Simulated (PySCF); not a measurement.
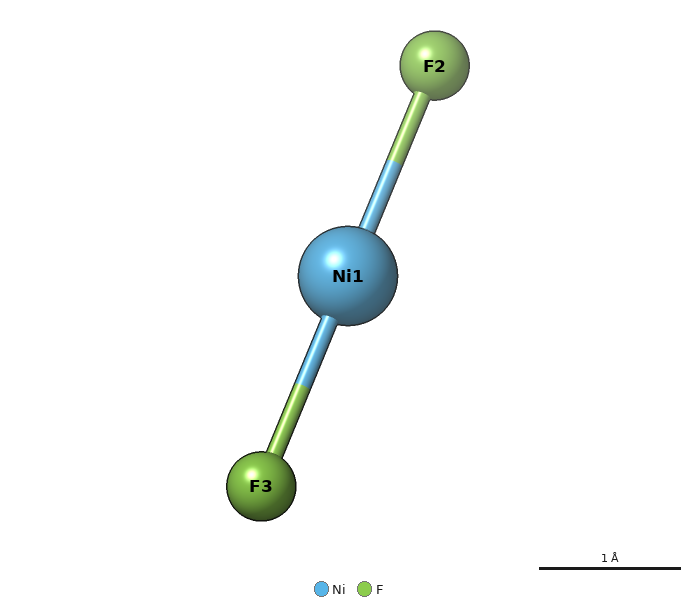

Orthographic view. Depth is shown by fading: the farther an atom, the more it takes the colour of the background. Charge 0, triplet. The computed structure is the end point of a PBE0-D3(BJ)/def2-SVP optimisation. No frequency run is at hand to confirm it as a minimum. Other spin states may lie lower.

Give the geometry as a Z-matrix, atoms in numerical order, with these reference atoms: 2 to 1; 3 to 1, 2.

```
Ni 
F    1   1.703
F    1   1.703   2   180.0
```

Time and hardware: the PBE0-D3(BJ)/def2-SVP geometry optimisation behind this (3 atoms in its input) took 8.3 s on one thread (processor not recorded).
